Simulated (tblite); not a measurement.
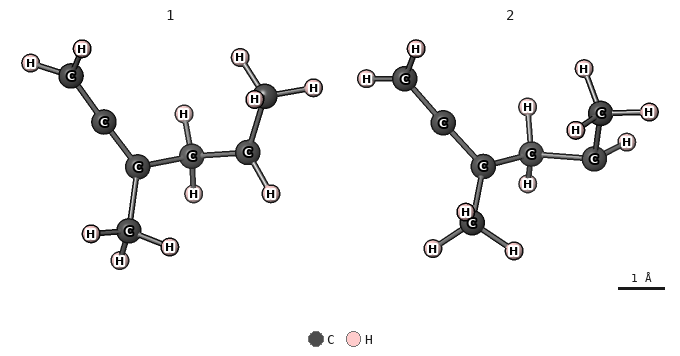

Two geometries of C7H11 (multiplicity 2), drawn at one scale. One is the start of a relaxation, the other its converged end. The picture is a ball-and-stick view, seen face on.

Method: tblite 0.8.0, GFN2-xTB geometry optimisation, gas phase. 

Q: Which one is relaxed?

A: Structure 1 is the relaxed one. Over 173 geometry steps the energy falls by 102.2 kJ/mol. The largest move after the best rigid fit is that of an H atom, 1.72 Å. Largest moves by element: H 1.72 Å, C 0.45 Å. Near-neighbour distances that change, for instance: C–C 1.440 → 1.534 Å, C–C 1.526 → 1.478 Å, C–H 1.115 → 1.078 Å, C–C 1.466 → 1.501 Å. Among the angles between lasting bonds that change: C–C–H 104.0° → 117.9°, H–C–H 129.6° → 116.3°, C–C–C 109.0° → 121.4°. Among other motions, groups turn about C–C by about 45°, C–C by about 25°. The run took 0.79 s on 1 thread of Arm Neoverse V2, with other jobs on the host.
